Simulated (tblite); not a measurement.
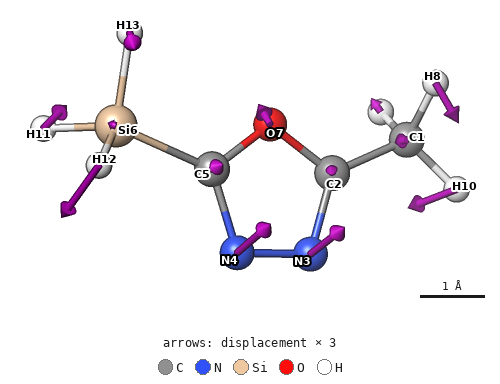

This is a relaxation of C3H6N2OSi. The starting structure is drawn; purple arrows show the displacements, magnified 3 times. The two geometries are superimposed by the best rigid fit.

Style: ball-and-stick. Shown at a tilt.

Computed with GFN2-xTB geometry optimisation, gas phase (tblite 0.8.0). 

What did the optimiser do to the structure, and how much energy did it gain?

Answer. An H atom moves most after the best rigid fit: 0.42 Å. By element the largest moves are H 0.42 Å, N 0.38 Å, O 0.16 Å, C 0.11 Å, Si 0.05 Å. Some distances before and after: C–N 1.366 → 1.294 Å, C–O 1.287 → 1.358 Å, C–N 1.347 → 1.293 Å, C–Si 1.833 → 1.877 Å. Among the angles between lasting bonds that change: C–O–C 111.7° → 103.0°, H–Si–H 104.4° → 112.7°, N–C–O 105.9° → 111.4°. Groups turn about C–Si by about 25°, C–C by about 25°. After 71 geometry steps the energy has fallen by 47.8 kJ/mol.
